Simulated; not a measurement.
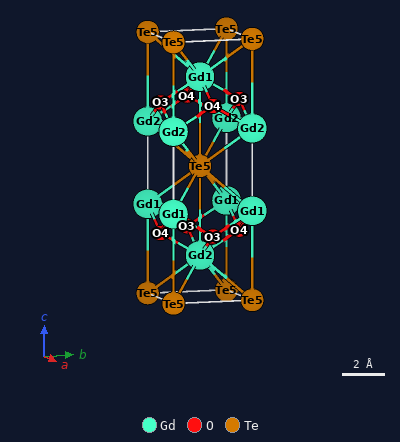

**Figure 1.** The structure as given in the input (ball-and-stick view of the cell 2 times as large as that of the calculation, set on its symmetry axes, seen slightly off an axis; atoms are numbered from 1 in the order of the input). An atom can appear more than once, as a periodic image.

## Single-point calculation of Gd$_{2}$TeO$_{2}$

Gd$_{2}$TeO$_{2}$ (I4/mmm, 5 atoms in the cell), computed with DFT PBE+U, scalar-relativistic, plane waves, PAW, Ueff = 6 eV on Gd f, spin-polarised.

The structure was built on a prototype by a generator; it need not be a known phase. Figures and captions count atoms from 1; the log counts them from 0 in places.

### Input file
```yaml
crystal:
  lattice:
    - [-1.98412307, 1.98412307, 6.30874084]
    - [1.98412307, -1.98412307, 6.30874084]
    - [1.98412307, 1.98412307, -6.30874084]
  atoms:
    - { symbol: Gd, position: [0.342, 0.342, 0.0], spin: 7.0 }
    - { symbol: Gd, position: [0.658, 0.658, 0.0], spin: 7.0 }
    - { symbol: O, position: [0.75, 0.25, 0.5] }
    - { symbol: O, position: [0.25, 0.75, 0.5] }
    - { symbol: Te, position: [0.0, 0.0, 0.0] }
basis:
  ecutwfc: 420
kpoints:
  mp_grid: { grid: [6, 6, 6] }
hamiltonian:
  xc: pbe
  hubbard: { sites: [{ species: Gd, l: f, u_eff: 6.0 }] }
scf:
  occupations: { method: gaussian, width: 0.1 }
  lower_state_search: "off"
output:
  forces: true
  stress: true
  eigenvalues: true
  populations: true
  hubbard: { sites: [{ species: Gd, l: f }] }
magnetization:
  spin_polarized: true
```

Command:
```bash
dft run input.yaml --threads 8 --pin off --max-ram 14336MiB --backend cpu --events-out ev --progress --plain --runs-dir out
```

### What the program printed
```
basis.fft_grid_basis auto: the FFT boxes are laid along the combinations [[1, 0, 1], [0, 1, 1], [0, 0, 1]] of the cell's own vectors, 3.968, 3.968 and 6.905 Å long. The dense box has 27×27×48 points. Along the cell's own vectors, as sized, it would have 48×48×48, 3.16 times as many. Of the 16 symmetry operations that the crystal satisfies within crystal.symmetry.tolerance (time reversal apart; of a slab, those that keep its plane) the dense box along the cell's own vectors carries 16, and the one as laid loses 12 of those. basis.fft_grid_basis: typed keeps the cell's own vectors: state it where this run's energies or levels are differenced outside the engine with another run's, or held beside a run that keeps those vectors.
Gd: projections on atomic orbitals take those of the free atom [Kr 4d10] 4f7 5s2 5p6 5d1 6s2, of charge +0.00 (hamiltonian.pseudopotentials.projection_atoms); the dataset's partial waves leave at most 2.5e-4 of an orbital's norm unspanned inside its sphere
O: projections on atomic orbitals take those of the free atom [He] 2s2 2p4, of charge +0.00 (hamiltonian.pseudopotentials.projection_atoms); the dataset's partial waves leave at most 1.9e-8 of an orbital's norm unspanned inside its sphere
Te: projections on atomic orbitals take those of the free atom [Kr] 4d10 5s2 5p4, of charge +0.00 (hamiltonian.pseudopotentials.projection_atoms); the dataset's partial waves leave at most 7.8e-6 of an orbital's norm unspanned inside its sphere
Engine: dft, x86_64-unknown-linux-gnu
Pseudopotentials: kind: paw
Pseudopotential: Gd, paw, valence charge 18, recommended cutoff 420 eV (normal), Gd.paw
Pseudopotential: O, paw, valence charge 6, recommended cutoff 420 eV (normal), O.paw
Pseudopotential: Te, paw, valence charge 16, recommended cutoff 420 eV (normal), Te.paw
Functional definition: PBE
  parameter kappa = 0.804
  parameter beta = 0.06672455060314922
  exchange = pbe_x(kappa = kappa, mu = beta*pi^2/3)
  correlation = pbe_c(beta = beta)
Crystal: 5 atoms, lattice volume = 99.344 Å³
Basis set: ecut = 420 eV, 1961 PW (Γ), FFT grids on a1+a3, a2+a3, a3, exchange–correlation on 54×54×96 points (8 copies of the dense FFT grid, shifted against one another)
Bands: 47, of which v1, the nominal top of the filled ones, is band 32 counted from 1 (31 counted from 0)
Symmetry: 16 space group operations
Space group: I4/mmm (ITA 139), of the structure as read, at distance tolerance 4.6e-5 Å
Magnetic group: BNS 139.531 (UNI 1191), of the structure as read, at distance tolerance 4.6e-5 Å
k-points: 30 of 216
Non-local potential: Gd, projectors of the file, l = 0: 3, l = 1: 2, l = 2: 2, l = 3: 3
Non-local potential: O, projectors of the file, l = 0: 2, l = 1: 2, l = 2: 1
Non-local potential: Te, projectors of the file, l = 0: 2, l = 1: 2, l = 2: 2, l = 3: 2
PAW form: soft (Blöchl's): semilocal exchange-correlation on the pseudo side does not see the compensation charge
PAW one-centre angular grid: Gd, 590 points (default); XC on 64 Gauss nodes
PAW one-centre angular grid: O, 110 points (default); XC on 64 Gauss nodes
PAW one-centre angular grid: Te, 590 points (default); XC on 64 Gauss nodes
Initial density: superposition of atomic densities (chi_scale 0.1, normalization cell, long waves kept (reshape's long-wave potential 0.19 eV rms))
Starting moments: Σ|m| = 14 μB on 2 of 5 sites
Initial wavefunctions: pseudopotential atomic-orbital guess
Functional: x = pbe(κ = 0.804, μ = 0.2195149727645171), c = pbe(β = 0.06672455060314922)
SCF iter   1: F=—  HF=-26781.920605 eV  |F-HF|=—  |Δ(HF+E_count)|=         —  Δρ=2.25e-1 (↑2.14e-1 ↓2.25e-1)  dr2=3.24e0  dr2_m=4.30e1  M=14.001 μB ∫|m|=14.715 μB  β_m=1.00  ethr=3.10e-3  ⟨swp⟩=5.6  Hψ=9812  notcnv=0  defer=1
preconditioner: auto → Resta (q_TF=auto, 2.536 Å⁻¹)  ε∞=5.1  [insulator: Δε(μ)=0.274 eV  Ē_g=12.985 eV  σ=0.100 eV  W_gap=0.95  n_scr=32 (ndim 8)  ℏωp=26.3 eV  f_vac=0.000  D(μ)=0.05/eV (n_scr^D=0)  ε∞_Penn≈5.1]
spin=Collinear: Resta preconditioning applied to the charge; magnetization (m = ρ↑ − ρ↓) channel mixes plain (no charge-response kernel on spin).
SCF iter   2: F=—  HF=-26774.285129 eV  |F-HF|=—  |Δ(HF+E_count)|=    7.64e0  Δρ=2.84e-2 (↑2.10e-2 ↓2.84e-2)  dr2=7.18e-1  dr2_m=3.09e-1  M=14.000 μB ∫|m|=14.379 μB  β_m=1.00  ethr=3.10e-3  ⟨swp⟩=3.0  Hψ=7102  notcnv=0  defer=264
SCF iter   3: F=—  HF=-26780.806280 eV  |F-HF|=—  |Δ(HF+E_count)|=    6.52e0  Δρ=1.07e-2 (↑1.07e-2 ↓7.61e-3)  dr2=2.33e-1  dr2_m=6.44e-3  M=14.000 μB ∫|m|=14.268 μB  β_m=1.00  ethr=1.12e-3  ⟨swp⟩=3.1  Hψ=5151  notcnv=0  defer=264
SCF iter   4: F=—  HF=-26784.907168 eV  |F-HF|=—  |Δ(HF+E_count)|=    4.10e0  Δρ=3.72e-3 (↑3.72e-3 ↓2.49e-3)  dr2=3.32e-2  dr2_m=2.83e-3  M=14.000 μB ∫|m|=14.249 μB  β_m=1.00  ethr=3.65e-4  ⟨swp⟩=3.2  Hψ=6103  notcnv=0  defer=264
SCF iter   5: F=—  HF=-26786.755698 eV  |F-HF|=—  |Δ(HF+E_count)|=    1.85e0  Δρ=2.24e-3 (↑2.24e-3 ↓1.92e-3)  dr2=1.39e-2  dr2_m=1.19e-3  M=14.000 μB ∫|m|=14.247 μB  β_m=0.30  ethr=5.18e-5  ⟨swp⟩=2.4  Hψ=5379  notcnv=0  defer=222
Mixer restart at iter 5: flushing history
spin-set hold released at iteration 5 (site moments contracting): the magnetisation degrees of freedom join the quasi-Newton model from the next iteration; the mixer history was flushed
SCF iter   6: F=—  HF=-26787.595139 eV  |F-HF|=—  |Δ(HF+E_count)|=   8.39e-1  Δρ=1.99e-3 (↑1.99e-3 ↓1.96e-3)  dr2=8.17e-3  dr2_m=1.95e-3  M=14.000 μB ∫|m|=14.245 μB  β_m=0.65  ethr=2.18e-5  ⟨swp⟩=2.2  Hψ=4848  notcnv=0  defer=216
SCF iter   7: F=—  HF=-26788.418249 eV  |F-HF|=—  |Δ(HF+E_count)|=   8.23e-1  Δρ=1.64e-3 (↑1.64e-3 ↓6.84e-4)  dr2=1.42e-3  dr2_m=1.12e-3  M=14.000 μB ∫|m|=14.245 μB  β_m=0.68  ethr=1.28e-5  ⟨swp⟩=2.7  Hψ=5755  notcnv=0  defer=210
SCF iter   8: F=—  HF=-26788.418292 eV  |F-HF|=—  |Δ(HF+E_count)|=   4.33e-5  Δρ=4.15e-4 (↑3.00e-4 ↓4.15e-4)  dr2=2.41e-4  dr2_m=8.23e-5  M=14.000 μB ∫|m|=14.247 μB  β_m=0.71  ethr=2.22e-6  ⟨swp⟩=2.1  Hψ=5110  notcnv=0  defer=209
SCF iter   9: F=—  HF=-26788.418392 eV  |F-HF|=—  |Δ(HF+E_count)|=   9.96e-5  Δρ=2.50e-4 (↑2.50e-4 ↓1.51e-4)  dr2=1.07e-4  dr2_m=2.06e-5  M=14.000 μB ∫|m|=14.248 μB  β_m=0.75  ethr=3.76e-7  ⟨swp⟩=2.5  Hψ=5251  notcnv=0  defer=209
SCF iter  10: F=—  HF=-26788.418423 eV  |F-HF|=—  |Δ(HF+E_count)|=   3.15e-5  Δρ=1.30e-4 (↑1.30e-4 ↓8.84e-5)  dr2=3.81e-5  dr2_m=3.23e-6  M=14.000 μB ∫|m|=14.249 μB  β_m=0.71  ethr=1.68e-7  ⟨swp⟩=2.2  Hψ=4148  notcnv=0  defer=209
SCF iter  11: F=—  HF=-26788.418426 eV  |F-HF|=—  |Δ(HF+E_count)|=   3.10e-6  Δρ=3.50e-5 (↑3.14e-5 ↓3.50e-5)  dr2=6.39e-6  dr2_m=4.56e-8  M=14.000 μB ∫|m|=14.249 μB  β_m=0.85  ethr=5.95e-8  ⟨swp⟩=2.2  Hψ=3967  notcnv=0  defer=209
SCF iter  12: F=—  HF=-26788.418429 eV  |F-HF|=—  |Δ(HF+E_count)|=   2.52e-6  Δρ=5.46e-6 (↑5.46e-6 ↓5.04e-6)  dr2=1.90e-7  dr2_m=6.13e-10  M=14.000 μB ∫|m|=14.249 μB  β_m=0.93  ethr=9.98e-9  ⟨swp⟩=2.0  Hψ=3743  notcnv=0  defer=209
SCF iter  13: F=-26788.418429 eV  HF=-26788.418429 eV  |F-HF|=1.14e-9  |Δ(HF+E_count)|=   8.89e-8  Δρ=1.09e-6 (↑1.06e-6 ↓1.09e-6)  dr2=4.60e-9  dr2_m=2.20e-10  M=14.000 μB ∫|m|=14.249 μB  ethr=1.56e-10  ⟨swp⟩=12.2  Hψ=13295  notcnv=0
SCF 1 converged in 13 iterations: F = -26788.418429 eV  dr2 = 4.60e-9
  greatest PAW one-centre occupation: 0.999 electrons in one spin orbital (limit 2), on the Gd atom at site 1 (counted from 0), in its partial waves of l = 0
```

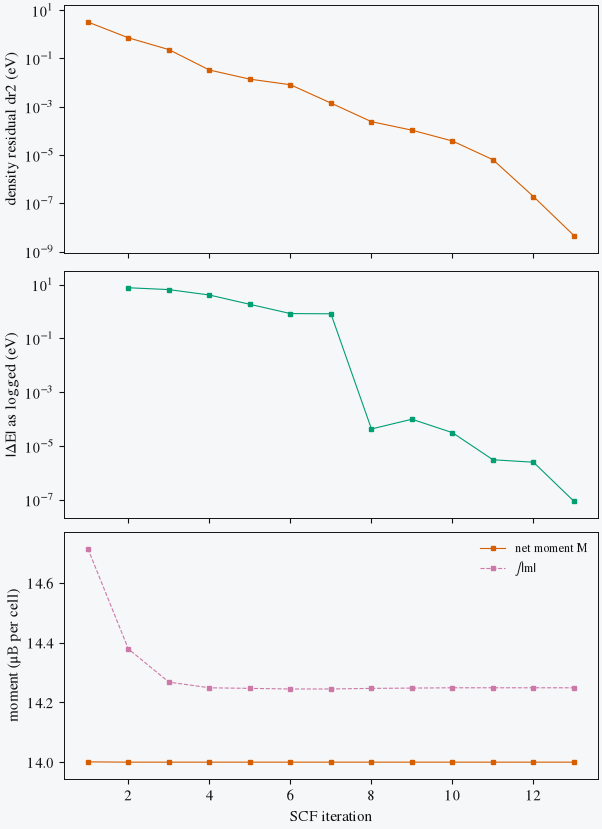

**Figure 2.** Convergence of the self-consistent field: density residual dr2, size of the energy change and magnetic moment against the SCF iteration. The residual falls at every step. The net moment stays at 14.0 μB per cell.

```
SCF converged after 13 iterations
Magnetization: 14.0000 μB (39.0000 up, 25.0000 down)
Absolute magnetization: 14.2497 μB (∫|ρ↑−ρ↓|, with the PAW one-centre terms)
Spin contamination: 0.0178 ħ² per cell (⟨S²⟩ above its minimum at these occupations)
Per-site moments (μB) at R_I (Å): [(6.8592415595716245, 0.9482315700459034), (6.859241559571622, 0.9482315700459034), (-0.03560916631976074, 0.9482315700459034), (-0.03560916631976055, 0.9482315700459034), (-0.042584279669045044, 1.4198498421852381)]
Free energy (F): -26788.418429 eV
Harris-Foulkes:  -26788.418429 eV  (|F-HF|=1.14e-9)
Internal energy: -26788.418429 eV  (E = F + TS)
E sigma→0 (E₀):  -26788.418429 eV
Fermi energy:    12.600478 eV
--- Per-component energies (eV) ---
  E_band       = -256.603014
  E_kinetic    = 1341.348824
  E_local      = -5883.923757  (includes V_loc(G=0)·N_el)
  E_nonlocal   = 358.372132
  E_hartree    = 2714.857706
  E_xc         = -743.310039
  E_vxc        = -804.720836  (∫ρ·V_xc dr)
  E_hubbard    = 0.296818  (on-site DFT+U / exact-exchange correction)
  E_vhub       = -41.647904  (the Hubbard potential's part of the band-sum identity)
  E_paw        = -17874.753971  (= ΣΔE_a)
  E_vpaw       = -655.751659  (= ΣTr[D̂ρ^β])
  E_aug_tail   = 0.004709  (compensation charges beyond the density's cutoff)
  E_ewald      = -6701.310850
  E_smearing   = -0.000000  (= −TS)
  E_closure    = -0.000000  (closes the sum)
  Σ components = -26788.418429   (vs F -26788.418429, Δ=0.00e0)
--- Forces (eV/Å), atoms counted from 1 ---
  atom   1  Gd     0.00000000    -0.00000000    -0.59465588
  atom   2  Gd     0.00000000    -0.00000000     0.59465588
  atom   3  O      0.00000000     0.00000000     0.00000000
  atom   4  O      0.00000000    -0.00000000     0.00000000
  atom   5  Te     0.00000000     0.00000000     0.00000000
  max |Σ_I F_I| component: 1.11e-16 eV/Å
--- Stress (GPa, compression-positive) ---
        0.161510       0.000000       0.000000
        0.000000       0.161510       0.000000
       -0.000000      -0.000000       0.354874
  P = ⅓ Tr σ = 0.2260 GPa (2.260 kbar)
--- Band table (eV; the first three rows and the last of 60) ---
  k-point 0 ↑: bands = ["-32.6744", "-32.6237", "-23.6079", "-23.6061", "-23.5945", "-23.5945", "-23.5849", "-10.7437", "-10.0758", "-10.0758", "-9.9552", "-9.8807", "-9.8807", "-5.4826", "-5.2644", "1.4539", "4.6364", "4.6364", "4.6519", "4.6935", "4.6972", "4.6972", "4.7009", "4.7402", "4.7402", "4.7441", "4.7550", "4.7550", "4.7651", "4.8409", "6.7654", "7.6398", "7.6398", "7.9094", "9.6025", "9.6025", "11.1448", "11.7857", "11.7857", "13.7878", "15.2813", "15.6387", "15.8769", "16.2722", "16.4627", "16.8315", "17.7057"]
  k-point 1 ↑: bands = ["-32.6643", "-32.6256", "-23.6084", "-23.6044", "-23.5948", "-23.5947", "-23.5842", "-10.7504", "-10.2883", "-10.1293", "-9.9806", "-9.9178", "-9.9120", "-5.2269", "-5.0737", "1.6418", "4.6124", "4.6255", "4.6356", "4.6946", "4.6973", "4.7085", "4.7123", "4.7151", "4.7186", "4.7484", "4.7500", "4.7528", "4.7699", "4.8057", "7.3281", "7.5918", "8.0287", "8.0463", "9.0699", "9.7029", "10.4357", "10.9451", "10.9951", "14.4339", "15.7141", "15.8211", "16.1301", "16.3838", "16.6346", "17.1197", "17.4522"]
  k-point 2 ↑: bands = ["-32.6442", "-32.6295", "-23.6096", "-23.6008", "-23.5953", "-23.5953", "-23.5830", "-10.7928", "-10.6556", "-10.1399", "-10.1187", "-9.9744", "-9.9371", "-4.7816", "-4.7402", "2.0948", "4.5938", "4.6196", "4.6257", "4.6730", "4.6735", "4.6931", "4.7008", "4.7165", "4.7222", "4.7247", "4.7338", "4.7419", "4.7738", "4.7870", "7.3766", "7.9419", "8.4596", "8.6604", "8.9889", "9.3258", "9.6097", "10.1132", "10.5995", "13.5414", "15.3098", "15.8680", "15.8855", "16.5339", "17.0459", "17.8303", "17.9853"]
  k-point 29 ↓: bands = ["-29.6065", "-29.5438", "-23.6147", "-23.6135", "-23.6006", "-23.6006", "-23.5910", "-8.9729", "-7.9013", "-7.9013", "-7.8273", "-7.6233", "-7.6233", "-5.4832", "-4.6645", "1.4072", "7.6218", "7.7672", "7.7672", "8.0045", "9.5255", "9.6001", "9.6001", "11.5879", "11.5879", "13.9949", "14.6578", "15.7808", "15.7945", "15.9562", "15.9564", "15.9694", "15.9694", "15.9795", "15.9795", "16.0508", "16.0543", "16.0543", "16.1421", "16.1421", "16.3654", "16.5019", "17.5246", "17.6862", "17.9759", "18.4074", "18.4074"]
Occupation matrices written to [file]
--- Löwdin populations: 5 sites ---
  site symbol       q [e]    m [muB]
     0     Gd     17.1505     7.0541
     1     Gd     17.1505     7.0541
     2      O      6.5957    -0.0313
     3      O      6.5957    -0.0313
     4     Te     16.3943    -0.0527
  spilling = 0.001769 (of n_electrons = 64.000000)
--- Occupation matrices: 2 shells (run DFT+U table (all-electron-ortho-atomic); ε = 7.92e-5) ---
  Gd0 f_4F: site group C4v (4mm)
  Gd0 f_4F up     Tr n = 6.9952  λ = 0.998 0.999 0.999 0.999 1.000 1.000 1.000  [z(x2-y2) 1.00 B1(1.00) | z3 1.00 A1(1.00) | 2× x(x2-3y2) 0.39 E(1.00) | xyz 1.00 B2(1.00) | 2× xz2 0.39 E(1.00)]
  Gd0 f_4F dn     Tr n = 0.0450  λ = 0.004 0.004 0.005 0.007 0.007 0.007 0.012  [2× xz2 0.46 E(1.00) | z3 1.00 A1(1.00) | xyz 1.00 B2(1.00) | 2× x(x2-3y2) 0.46 E(1.00) | z(x2-y2) 1.00 B1(1.00)]
  Gd1 f_4F: site group C4v (4mm)
  Gd1 f_4F up     Tr n = 6.9952  λ = 0.998 0.999 0.999 0.999 1.000 1.000 1.000  [z(x2-y2) 1.00 B1(1.00) | z3 1.00 A1(1.00) | 2× x(x2-3y2) 0.39 E(1.00) | xyz 1.00 B2(1.00) | 2× xz2 0.39 E(1.00)]
  Gd1 f_4F dn     Tr n = 0.0450  λ = 0.004 0.004 0.005 0.007 0.007 0.007 0.012  [2× xz2 0.46 E(1.00) | z3 1.00 A1(1.00) | xyz 1.00 B2(1.00) | 2× x(x2-3y2) 0.46 E(1.00) | z(x2-y2) 1.00 B1(1.00)]
  Tr n, λ and their labels are of the run-group-symmetrised matrices; stabiliser: 16 of 32 elements of G0×{1,Θ} (closed), max defect 2.8e-15 at τ = 1.7e-5
```

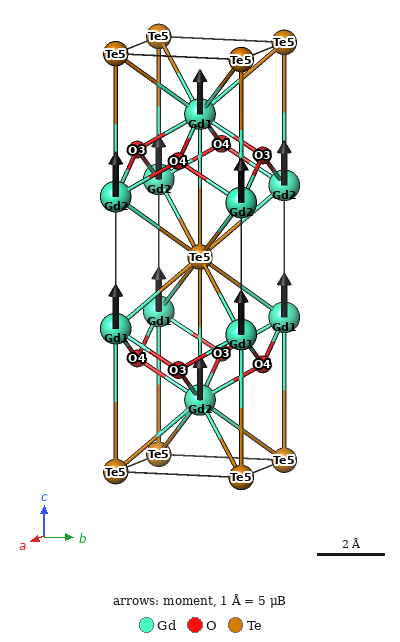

**Figure 3.** Magnetic moments of the sites as black arrows (ball-and-stick view of the cell 2 times as large as that of the calculation, set on its symmetry axes, seen slightly off an axis; atoms are numbered from 1 in the order of the input); small moments hardly show. The run is collinear, so the axis drawn is arbitrary. Site moments: Gd1, Gd2 (6.86 μB). They are counted near the atoms and needn't add up to the moment of the cell.

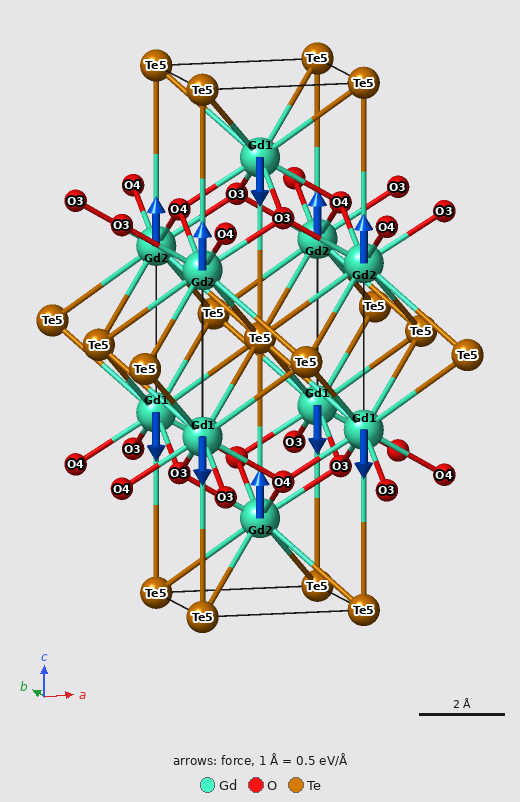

**Figure 4.** Forces on the atoms as blue arrows (ball-and-stick view of the cell 2 times as large as that of the calculation, set on its symmetry axes, seen slightly off an axis; bonded neighbours outside the cell are drawn too; atoms are numbered from 1 in the order of the input). The largest act on Gd1, Gd2 (0.59 eV/Å). The geometry is not a stationary point of this energy.

### Key numbers

```tsv
quantity	value
outcome	converged
space group (tolerance 0.01 Å)	I4/mmm (139)
electrons treated	64
free energy	−26788.4184 eV
Fermi energy	12.600 eV
gap on the k-point mesh	1.15 eV
net moment of the cell	14.00 μB
integrated absolute moment	14.25 μB
pressure	0.23 GPa
largest force (length of the vector)	0.595 eV/Å
hardware	8 threads of Intel Xeon (Granite Rapids), 32 GiB of memory available, shared host
wall time	2.3 s (CPU time 15 s)
peak memory	0.86 GiB
```

The electronic state found may not be the lowest one. DFT+U on an f shell has many self-consistent states, and spin–orbit coupling is left out here.
